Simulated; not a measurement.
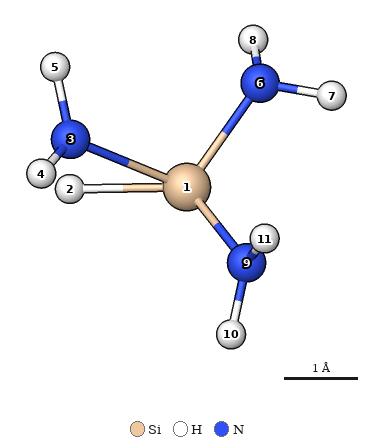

Figure 1. The input geometry (ball-and-stick view, seen at a tilt; atoms are numbered from 1 in the order of the input). Bond lengths as drawn: H–N 1.01 to 1.02 Å, H–Si 1.66 Å and N–Si 1.74 to 1.94 Å.

**Molecular dynamics, with input and output: SiN₃H₇ (part 1 of 3)**

SiN₃H₇, computed with RKS B3LYP-D4/6-31G*.

It belongs to a series of runs on one base structure; here: dynamics from the highest image of the converged band. Figures and captions count atoms from 1; the log counts them from 0 in places.

## The input
```yaml
crystal:
  periodic: [false, false, false]
  atoms:
    - { symbol: Si, position_ang: [-0.267073, 0.057818, 0.373937] }
    - { symbol: H, position_ang: [0.907052, 0.035107, 1.541556] }
    - { symbol: "N", position_ang: [1.667477, -0.040621, 0.354031] }
    - { symbol: H, position_ang: [2.157086, -0.914591, 0.15515] }
    - { symbol: H, position_ang: [2.223228, 0.771969, 0.080165] }
    - { symbol: "N", position_ang: [-0.588939, 1.418855, -0.686414] }
    - { symbol: H, position_ang: [-1.40238, 1.305343, -1.284343] }
    - { symbol: H, position_ang: [-0.616927, 2.340215, -0.263052] }
    - { symbol: "N", position_ang: [-0.884148, -1.311764, -0.503467] }
    - { symbol: H, position_ang: [-1.078387, -2.172752, -0.009849] }
    - { symbol: H, position_ang: [-0.582288, -1.489579, -1.457413] }
basis:
  gaussian: { orbitals: "6-31G*" }
hamiltonian:
  xc: b3lyp
  dispersion: d4
md:
  timestep: 0.5
  n_steps: 200
  ensemble: nve
  temperature: 300.0
  initial_velocities: maxwell_boltzmann
  seed: 2071
```

Launch command:
```bash
dft run input.yaml --threads 1 --pin off --max-ram 2048MiB --backend cpu --events-out ev --progress --plain --runs-dir out
```

## What the program printed
```
Engine: dft, x86_64-unknown-linux-gnu
Functional definition: B3LYP
  parameter a0 = 0.2
  parameter ax = 0.72
  parameter ac = 0.81
  exchange = (1 - a0 - ax)*slater_x + ax*b88_x + a0*exact_x
  correlation = (1 - ac)*vwn_rpa_c + ac*lyp_c
895 factors; integrals over basis functions are off by at most 6.2e-4 eV
mean field evaluation 1: about -12445.3491 eV, gradient 8.9e1 eV
mean field evaluation 2: about -12424.1927 eV, gradient 1.3e2 eV
mean field evaluation 4: about -12460.2791 eV, gradient 9.9e0 eV
mean field evaluation 8: about -12460.5306 eV, gradient 3.4e-1 eV
mean field evaluation 16: about -12460.5309 eV, gradient 9.5e-6 eV
mean field -12460.53090084 eV, -457.9160645545 hartree, gradient 9.4e-6 eV, S^2 0.000000; 0 other end points of the search recorded, 0 dependent functions left out
the calculation of the forces begins
reference -12460.53111904 eV, -457.9160725735 hartree; 21, 21 occupied and 57, 57 virtual orbitals, 895 factors
md step     0: t =     0.00 fs  T =   300.0 K  F+E_penalty+E_count = -12460.85931954 eV  E_kin = 0.349002 eV  conserved = -12460.51031754 eV  (26 SCF iters)
these checks for a lower state are left out or cut short: starts, cluster_reference, orbital_swaps, neighbouring_geometries, increment
895 factors; integrals over basis functions are off by at most 6.1e-4 eV
mean field -12460.52476978 eV, -457.9158392422 hartree, gradient 6.1e-6 eV, S^2 0.000000; 0 other end points of the search recorded, 0 dependent functions left out
the calculation of the forces begins
reference -12460.52498855 eV, -457.9158472822 hartree; 21, 21 occupied and 57, 57 virtual orbitals, 895 factors
md step     1: t =     0.50 fs  T =   294.4 K  F+E_penalty+E_count = -12460.85270923 eV  E_kin = 0.342532 eV  conserved = -12460.51017677 eV  (31 SCF iters, 3 dispersion substeps)
[... from here on the SCF iterations and repeated set-up lines of each step are left out, up to the last step ...]
md step     2: t =     1.00 fs  T =   279.3 K  F+E_penalty+E_count = -12460.83469819 eV  E_kin = 0.324965 eV  conserved = -12460.50973307 eV  (30 SCF iters, 3 dispersion substeps)
md step     3: t =     1.50 fs  T =   260.5 K  F+E_penalty+E_count = -12460.81220541 eV  E_kin = 0.303027 eV  conserved = -12460.50917837 eV  (30 SCF iters, 3 dispersion substeps)
md step     4: t =     2.00 fs  T =   244.9 K  F+E_penalty+E_count = -12460.79374183 eV  E_kin = 0.284936 eV  conserved = -12460.50880601 eV  (27 SCF iters, 3 dispersion substeps)
md step     5: t =     2.50 fs  T =   237.4 K  F+E_penalty+E_count = -12460.78498945 eV  E_kin = 0.276165 eV  conserved = -12460.50882455 eV  (26 SCF iters, 3 dispersion substeps)
md step     6: t =     3.00 fs  T =   237.7 K  F+E_penalty+E_count = -12460.78570435 eV  E_kin = 0.276501 eV  conserved = -12460.50920299 eV  (27 SCF iters, 3 dispersion substeps)
md step     7: t =     3.50 fs  T =   241.1 K  F+E_penalty+E_count = -12460.79016814 eV  E_kin = 0.280470 eV  conserved = -12460.50969777 eV  (27 SCF iters, 3 dispersion substeps)
md step     8: t =     4.00 fs  T =   241.3 K  F+E_penalty+E_count = -12460.79080510 eV  E_kin = 0.280772 eV  conserved = -12460.51003299 eV  (27 SCF iters, 3 dispersion substeps)
md step     9: t =     4.50 fs  T =   234.1 K  F+E_penalty+E_count = -12460.78236934 eV  E_kin = 0.272306 eV  conserved = -12460.51006361 eV  (27 SCF iters, 3 dispersion substeps)
md step    10: t =     5.00 fs  T =   218.7 K  F+E_penalty+E_count = -12460.76425471 eV  E_kin = 0.254442 eV  conserved = -12460.50981307 eV  (27 SCF iters, 3 dispersion substeps)
md step    11: t =     5.50 fs  T =   198.4 K  F+E_penalty+E_count = -12460.74025463 eV  E_kin = 0.230843 eV  conserved = -12460.50941130 eV  (27 SCF iters, 3 dispersion substeps)
md step    12: t =     6.00 fs  T =   178.4 K  F+E_penalty+E_count = -12460.71661026 eV  E_kin = 0.207596 eV  conserved = -12460.50901405 eV  (27 SCF iters, 3 dispersion substeps)
md step    13: t =     6.50 fs  T =   164.0 K  F+E_penalty+E_count = -12460.69957113 eV  E_kin = 0.190823 eV  conserved = -12460.50874828 eV  (27 SCF iters, 3 dispersion substeps)
md step    14: t =     7.00 fs  T =   158.7 K  F+E_penalty+E_count = -12460.69334915 eV  E_kin = 0.184660 eV  conserved = -12460.50868906 eV  (27 SCF iters, 3 dispersion substeps)
md step    15: t =     7.50 fs  T =   163.3 K  F+E_penalty+E_count = -12460.69888374 eV  E_kin = 0.190030 eV  conserved = -12460.50885387 eV  (27 SCF iters, 3 dispersion substeps)
md step    16: t =     8.00 fs  T =   175.7 K  F+E_penalty+E_count = -12460.71355852 eV  E_kin = 0.204359 eV  conserved = -12460.50919965 eV  (27 SCF iters, 3 dispersion substeps)
md step    17: t =     8.50 fs  T =   191.1 K  F+E_penalty+E_count = -12460.73191259 eV  E_kin = 0.222289 eV  conserved = -12460.50962394 eV  (27 SCF iters, 3 dispersion substeps)
md step    18: t =     9.00 fs  T =   204.0 K  F+E_penalty+E_count = -12460.74731017 eV  E_kin = 0.237334 eV  conserved = -12460.50997645 eV  (28 SCF iters, 3 dispersion substeps)
md step    19: t =     9.50 fs  T =   209.9 K  F+E_penalty+E_count = -12460.75433065 eV  E_kin = 0.244233 eV  conserved = -12460.51009794 eV  (28 SCF iters, 3 dispersion substeps)
md step    20: t =    10.00 fs  T =   207.4 K  F+E_penalty+E_count = -12460.75121701 eV  E_kin = 0.241322 eV  conserved = -12460.50989487 eV  (28 SCF iters, 3 dispersion substeps)
md step    21: t =    10.50 fs  T =   199.3 K  F+E_penalty+E_count = -12460.74122038 eV  E_kin = 0.231797 eV  conserved = -12460.50942369 eV  (28 SCF iters, 3 dispersion substeps)
md step    22: t =    11.00 fs  T =   191.4 K  F+E_penalty+E_count = -12460.73162320 eV  E_kin = 0.222712 eV  conserved = -12460.50891121 eV  (27 SCF iters, 3 dispersion substeps)
md step    23: t =    11.50 fs  T =   190.5 K  F+E_penalty+E_count = -12460.73024511 eV  E_kin = 0.221600 eV  conserved = -12460.50864505 eV  (27 SCF iters, 3 dispersion substeps)
md step    24: t =    12.00 fs  T =   199.7 K  F+E_penalty+E_count = -12460.74113444 eV  E_kin = 0.232356 eV  conserved = -12460.50877806 eV  (27 SCF iters, 3 dispersion substeps)
md step    25: t =    12.50 fs  T =   217.6 K  F+E_penalty+E_count = -12460.76230636 eV  E_kin = 0.253095 eV  conserved = -12460.50921181 eV  (27 SCF iters, 3 dispersion substeps)
md step    26: t =    13.00 fs  T =   238.6 K  F+E_penalty+E_count = -12460.78719324 eV  E_kin = 0.277519 eV  conserved = -12460.50967443 eV  (27 SCF iters, 3 dispersion substeps)
md step    27: t =    13.50 fs  T =   256.8 K  F+E_penalty+E_count = -12460.80870405 eV  E_kin = 0.298793 eV  conserved = -12460.50991150 eV  (27 SCF iters, 3 dispersion substeps)
md step    28: t =    14.00 fs  T =   269.3 K  F+E_penalty+E_count = -12460.82312739 eV  E_kin = 0.313309 eV  conserved = -12460.50981810 eV  (27 SCF iters, 3 dispersion substeps)
md step    29: t =    14.50 fs  T =   277.1 K  F+E_penalty+E_count = -12460.83184811 eV  E_kin = 0.322403 eV  conserved = -12460.50944559 eV  (27 SCF iters, 3 dispersion substeps)
md step    30: t =    15.00 fs  T =   285.2 K  F+E_penalty+E_count = -12460.84067393 eV  E_kin = 0.331743 eV  conserved = -12460.50893061 eV  (30 SCF iters, 3 dispersion substeps)
md step    31: t =    15.50 fs  T =   300.3 K  F+E_penalty+E_count = -12460.85776982 eV  E_kin = 0.349346 eV  conserved = -12460.50842347 eV  (30 SCF iters, 3 dispersion substeps)
md step    32: t =    16.00 fs  T =   329.4 K  F+E_penalty+E_count = -12460.89130046 eV  E_kin = 0.383249 eV  conserved = -12460.50805171 eV  (30 SCF iters, 3 dispersion substeps)
md step    33: t =    16.50 fs  T =   377.8 K  F+E_penalty+E_count = -12460.94740546 eV  E_kin = 0.439487 eV  conserved = -12460.50791839 eV  (29 SCF iters, 3 dispersion substeps)
md step    34: t =    17.00 fs  T =   447.4 K  F+E_penalty+E_count = -12461.02861218 eV  E_kin = 0.520490 eV  conserved = -12460.50812252 eV  (30 SCF iters, 3 dispersion substeps)
md step    35: t =    17.50 fs  T =   536.1 K  F+E_penalty+E_count = -12461.13244222 eV  E_kin = 0.623655 eV  conserved = -12460.50878685 eV  (30 SCF iters, 3 dispersion substeps)
md step    36: t =    18.00 fs  T =   635.9 K  F+E_penalty+E_count = -12461.24986337 eV  E_kin = 0.739804 eV  conserved = -12460.51005888 eV  (29 SCF iters, 3 dispersion substeps)
md step    37: t =    18.50 fs  T =   732.1 K  F+E_penalty+E_count = -12461.36366533 eV  E_kin = 0.851664 eV  conserved = -12460.51200109 eV  (29 SCF iters, 3 dispersion substeps)
md step    38: t =    19.00 fs  T =   803.1 K  F+E_penalty+E_count = -12461.44849261 eV  E_kin = 0.934253 eV  conserved = -12460.51423913 eV  (27 SCF iters, 3 dispersion substeps)
md step    39: t =    19.50 fs  T =   826.9 K  F+E_penalty+E_count = -12461.47746436 eV  E_kin = 0.961993 eV  conserved = -12460.51547097 eV  (29 SCF iters, 3 dispersion substeps)
md step    40: t =    20.00 fs  T =   797.4 K  F+E_penalty+E_count = -12461.44138275 eV  E_kin = 0.927683 eV  conserved = -12460.51370016 eV  (29 SCF iters, 3 dispersion substeps)
md step    41: t =    20.50 fs  T =   744.3 K  F+E_penalty+E_count = -12461.37456515 eV  E_kin = 0.865870 eV  conserved = -12460.50869485 eV  (29 SCF iters, 3 dispersion substeps)
md step    42: t =    21.00 fs  T =   728.6 K  F+E_penalty+E_count = -12461.35241482 eV  E_kin = 0.847635 eV  conserved = -12460.50478019 eV  (29 SCF iters, 3 dispersion substeps)
md step    43: t =    21.50 fs  T =   793.2 K  F+E_penalty+E_count = -12461.42962602 eV  E_kin = 0.922775 eV  conserved = -12460.50685129 eV  (29 SCF iters, 3 dispersion substeps)
md step    44: t =    22.00 fs  T =   914.4 K  F+E_penalty+E_count = -12461.57665102 eV  E_kin = 1.063779 eV  conserved = -12460.51287246 eV  (29 SCF iters, 3 dispersion substeps)
md step    45: t =    22.50 fs  T =  1022.8 K  F+E_penalty+E_count = -12461.70682826 eV  E_kin = 1.189806 eV  conserved = -12460.51702226 eV  (29 SCF iters, 3 dispersion substeps)
md step    46: t =    23.00 fs  T =  1064.4 K  F+E_penalty+E_count = -12461.75545626 eV  E_kin = 1.238227 eV  conserved = -12460.51722904 eV  (29 SCF iters, 3 dispersion substeps)
md step    47: t =    23.50 fs  T =  1030.0 K  F+E_penalty+E_count = -12461.71334008 eV  E_kin = 1.198289 eV  conserved = -12460.51505060 eV  (29 SCF iters, 3 dispersion substeps)
md step    48: t =    24.00 fs  T =   942.4 K  F+E_penalty+E_count = -12461.60866090 eV  E_kin = 1.096289 eV  conserved = -12460.51237168 eV  (30 SCF iters, 3 dispersion substeps)
md step    49: t =    24.50 fs  T =   833.7 K  F+E_penalty+E_count = -12461.47999377 eV  E_kin = 0.969851 eV  conserved = -12460.51014314 eV  (29 SCF iters, 3 dispersion substeps)
md step    50: t =    25.00 fs  T =   732.7 K  F+E_penalty+E_count = -12461.36101688 eV  E_kin = 0.852404 eV  conserved = -12460.50861315 eV  (29 SCF iters, 3 dispersion substeps)
md step    51: t =    25.50 fs  T =   660.0 K  F+E_penalty+E_count = -12461.27559668 eV  E_kin = 0.767856 eV  conserved = -12460.50774070 eV  (29 SCF iters, 3 dispersion substeps)
md step    52: t =    26.00 fs  T =   627.7 K  F+E_penalty+E_count = -12461.23765971 eV  E_kin = 0.730238 eV  conserved = -12460.50742150 eV  (29 SCF iters, 3 dispersion substeps)
md step    53: t =    26.50 fs  T =   640.3 K  F+E_penalty+E_count = -12461.25241463 eV  E_kin = 0.744845 eV  conserved = -12460.50757007 eV  (29 SCF iters, 3 dispersion substeps)
md step    54: t =    27.00 fs  T =   695.8 K  F+E_penalty+E_count = -12461.31755541 eV  E_kin = 0.809416 eV  conserved = -12460.50813942 eV  (28 SCF iters, 3 dispersion substeps)
md step    55: t =    27.50 fs  T =   786.4 K  F+E_penalty+E_count = -12461.42403298 eV  E_kin = 0.914907 eV  conserved = -12460.50912565 eV  (28 SCF iters, 3 dispersion substeps)
md step    56: t =    28.00 fs  T =   898.9 K  F+E_penalty+E_count = -12461.55629665 eV  E_kin = 1.045724 eV  conserved = -12460.51057309 eV  (28 SCF iters, 3 dispersion substeps)
md step    57: t =    28.50 fs  T =  1013.8 K  F+E_penalty+E_count = -12461.69199906 eV  E_kin = 1.179438 eV  conserved = -12460.51256068 eV  (26 SCF iters, 3 dispersion substeps)
md step    58: t =    29.00 fs  T =  1105.9 K  F+E_penalty+E_count = -12461.80156732 eV  E_kin = 1.286499 eV  conserved = -12460.51506804 eV  (29 SCF iters, 3 dispersion substeps)
md step    59: t =    29.50 fs  T =  1145.4 K  F+E_penalty+E_count = -12461.84997323 eV  E_kin = 1.332441 eV  conserved = -12460.51753267 eV  (28 SCF iters, 3 dispersion substeps)
md step    60: t =    30.00 fs  T =  1108.1 K  F+E_penalty+E_count = -12461.80729066 eV  E_kin = 1.289122 eV  conserved = -12460.51816913 eV  (29 SCF iters, 3 dispersion substeps)
md step    61: t =    30.50 fs  T =   998.7 K  F+E_penalty+E_count = -12461.67619220 eV  E_kin = 1.161790 eV  conserved = -12460.51440215 eV  (29 SCF iters, 3 dispersion substeps)
md step    62: t =    31.00 fs  T =   875.2 K  F+E_penalty+E_count = -12461.52499795 eV  E_kin = 1.018160 eV  conserved = -12460.50683785 eV  (29 SCF iters, 3 dispersion substeps)
md step    63: t =    31.50 fs  T =   830.9 K  F+E_penalty+E_count = -12461.46939694 eV  E_kin = 0.966656 eV  conserved = -12460.50274115 eV  (28 SCF iters, 3 dispersion substeps)
md step    64: t =    32.00 fs  T =   911.5 K  F+E_penalty+E_count = -12461.56801013 eV  E_kin = 1.060381 eV  conserved = -12460.50762894 eV  (29 SCF iters, 3 dispersion substeps)
md step    65: t =    32.50 fs  T =  1060.6 K  F+E_penalty+E_count = -12461.74965727 eV  E_kin = 1.233816 eV  conserved = -12460.51584167 eV  (29 SCF iters, 3 dispersion substeps)
md step    66: t =    33.00 fs  T =  1177.0 K  F+E_penalty+E_count = -12461.88894088 eV  E_kin = 1.369281 eV  conserved = -12460.51965985 eV  (28 SCF iters, 3 dispersion substeps)
md step    67: t =    33.50 fs  T =  1202.3 K  F+E_penalty+E_count = -12461.91697681 eV  E_kin = 1.398627 eV  conserved = -12460.51834965 eV  (29 SCF iters, 3 dispersion substeps)
md step    68: t =    34.00 fs  T =  1140.4 K  F+E_penalty+E_count = -12461.84152937 eV  E_kin = 1.326663 eV  conserved = -12460.51486668 eV  (29 SCF iters, 3 dispersion substeps)
md step    69: t =    34.50 fs  T =  1028.9 K  F+E_penalty+E_count = -12461.70849238 eV  E_kin = 1.197006 eV  conserved = -12460.51148617 eV  (29 SCF iters, 3 dispersion substeps)
md step    70: t =    35.00 fs  T =   909.3 K  F+E_penalty+E_count = -12461.56694200 eV  E_kin = 1.057880 eV  conserved = -12460.50906192 eV  (29 SCF iters, 3 dispersion substeps)
md step    71: t =    35.50 fs  T =   813.4 K  F+E_penalty+E_count = -12461.45386467 eV  E_kin = 0.946203 eV  conserved = -12460.50766166 eV  (28 SCF iters, 3 dispersion substeps)
md step    72: t =    36.00 fs  T =   760.1 K  F+E_penalty+E_count = -12461.39139803 eV  E_kin = 0.884302 eV  conserved = -12460.50709575 eV  (28 SCF iters, 3 dispersion substeps)
md step    73: t =    36.50 fs  T =   757.9 K  F+E_penalty+E_count = -12461.38882435 eV  E_kin = 0.881667 eV  conserved = -12460.50715726 eV  (28 SCF iters, 3 dispersion substeps)
md step    74: t =    37.00 fs  T =   806.0 K  F+E_penalty+E_count = -12461.44538329 eV  E_kin = 0.937673 eV  conserved = -12460.50771042 eV  (30 SCF iters, 3 dispersion substeps)
md step    75: t =    37.50 fs  T =   897.1 K  F+E_penalty+E_count = -12461.55231954 eV  E_kin = 1.043592 eV  conserved = -12460.50872737 eV  (29 SCF iters, 3 dispersion substeps)
md step    76: t =    38.00 fs  T =  1017.1 K  F+E_penalty+E_count = -12461.69350110 eV  E_kin = 1.183197 eV  conserved = -12460.51030452 eV  (28 SCF iters, 3 dispersion substeps)
md step    77: t =    38.50 fs  T =  1144.8 K  F+E_penalty+E_count = -12461.84443336 eV  E_kin = 1.331823 eV  conserved = -12460.51261040 eV  (29 SCF iters, 3 dispersion substeps)
md step    78: t =    39.00 fs  T =  1250.8 K  F+E_penalty+E_count = -12461.97072823 eV  E_kin = 1.455121 eV  conserved = -12460.51560724 eV  (29 SCF iters, 3 dispersion substeps)
md step    79: t =    39.50 fs  T =  1299.9 K  F+E_penalty+E_count = -12462.03059039 eV  E_kin = 1.512234 eV  conserved = -12460.51835641 eV  (29 SCF iters, 3 dispersion substeps)
md step    80: t =    40.00 fs  T =  1266.1 K  F+E_penalty+E_count = -12461.99125017 eV  E_kin = 1.472919 eV  conserved = -12460.51833157 eV  (26 SCF iters, 3 dispersion substeps)
md step    81: t =    40.50 fs  T =  1163.0 K  F+E_penalty+E_count = -12461.86598305 eV  E_kin = 1.352948 eV  conserved = -12460.51303480 eV  (25 SCF iters, 3 dispersion substeps)
md step    82: t =    41.00 fs  T =  1063.7 K  F+E_penalty+E_count = -12461.74290231 eV  E_kin = 1.237429 eV  conserved = -12460.50547376 eV  (25 SCF iters, 3 dispersion substeps)
md step    83: t =    41.50 fs  T =  1056.4 K  F+E_penalty+E_count = -12461.73335811 eV  E_kin = 1.228955 eV  conserved = -12460.50440318 eV  (25 SCF iters, 3 dispersion substeps)
md step    84: t =    42.00 fs  T =  1152.4 K  F+E_penalty+E_count = -12461.85204254 eV  E_kin = 1.340630 eV  conserved = -12460.51141256 eV  (25 SCF iters, 3 dispersion substeps)
md step    85: t =    42.50 fs  T =  1271.0 K  F+E_penalty+E_count = -12461.99652692 eV  E_kin = 1.478580 eV  conserved = -12460.51794648 eV  (25 SCF iters, 3 dispersion substeps)
md step    86: t =    43.00 fs  T =  1326.8 K  F+E_penalty+E_count = -12462.06240804 eV  E_kin = 1.543574 eV  conserved = -12460.51883450 eV  (25 SCF iters, 3 dispersion substeps)
md step    87: t =    43.50 fs  T =  1295.6 K  F+E_penalty+E_count = -12462.02314152 eV  E_kin = 1.507208 eV  conserved = -12460.51593384 eV  (25 SCF iters, 3 dispersion substeps)
md step    88: t =    44.00 fs  T =  1203.4 K  F+E_penalty+E_count = -12461.91238085 eV  E_kin = 1.399965 eV  conserved = -12460.51241568 eV  (26 SCF iters, 3 dispersion substeps)
md step    89: t =    44.50 fs  T =  1091.0 K  F+E_penalty+E_count = -12461.77904722 eV  E_kin = 1.269240 eV  conserved = -12460.50980696 eV  (25 SCF iters, 3 dispersion substeps)
md step    90: t =    45.00 fs  T =   991.8 K  F+E_penalty+E_count = -12461.66206601 eV  E_kin = 1.153759 eV  conserved = -12460.50830720 eV  (25 SCF iters, 3 dispersion substeps)
md step    91: t =    45.50 fs  T =   926.0 K  F+E_penalty+E_count = -12461.58490806 eV  E_kin = 1.077267 eV  conserved = -12460.50764107 eV  (25 SCF iters, 3 dispersion substeps)
md step    92: t =    46.00 fs  T =   903.3 K  F+E_penalty+E_count = -12461.55840321 eV  E_kin = 1.050876 eV  conserved = -12460.50752770 eV  (25 SCF iters, 3 dispersion substeps)
md step    93: t =    46.50 fs  T =   925.5 K  F+E_penalty+E_count = -12461.58450834 eV  E_kin = 1.076689 eV  conserved = -12460.50781975 eV  (25 SCF iters, 3 dispersion substeps)
md step    94: t =    47.00 fs  T =   988.5 K  F+E_penalty+E_count = -12461.65850485 eV  E_kin = 1.150001 eV  conserved = -12460.50850390 eV  (25 SCF iters, 3 dispersion substeps)
md step    95: t =    47.50 fs  T =  1082.8 K  F+E_penalty+E_count = -12461.76934915 eV  E_kin = 1.259667 eV  conserved = -12460.50968189 eV  (25 SCF iters, 3 dispersion substeps)
md step    96: t =    48.00 fs  T =  1192.2 K  F+E_penalty+E_count = -12461.89847549 eV  E_kin = 1.386947 eV  conserved = -12460.51152802 eV  (25 SCF iters, 3 dispersion substeps)
md step    97: t =    48.50 fs  T =  1292.7 K  F+E_penalty+E_count = -12462.01793254 eV  E_kin = 1.503832 eV  conserved = -12460.51410056 eV  (25 SCF iters, 3 dispersion substeps)
md step    98: t =    49.00 fs  T =  1353.2 K  F+E_penalty+E_count = -12462.09108447 eV  E_kin = 1.574274 eV  conserved = -12460.51681035 eV  (27 SCF iters, 3 dispersion substeps)
md step    99: t =    49.50 fs  T =  1346.1 K  F+E_penalty+E_count = -12462.08373132 eV  E_kin = 1.566019 eV  conserved = -12460.51771266 eV  (25 SCF iters, 3 dispersion substeps)
md step   100: t =    50.00 fs  T =  1271.9 K  F+E_penalty+E_count = -12461.99383554 eV  E_kin = 1.479639 eV  conserved = -12460.51419662 eV  (25 SCF iters, 3 dispersion substeps)
md step   101: t =    50.50 fs  T =  1184.1 K  F+E_penalty+E_count = -12461.88475481 eV  E_kin = 1.377539 eV  conserved = -12460.50721549 eV  (25 SCF iters, 3 dispersion substeps)
md step   102: t =    51.00 fs  T =  1167.9 K  F+E_penalty+E_count = -12461.86260233 eV  E_kin = 1.358612 eV  conserved = -12460.50399072 eV  (26 SCF iters, 3 dispersion substeps)
```

A run of the B3LYP-D4/6-31G* dynamics calculation behind this (11 atoms in its input) took 5.2 min on one thread of AMD EPYC 9R45 (Zen 5), with a peak memory of 0.17 GiB. The host was shared, so the time is rough. The program was a development build.
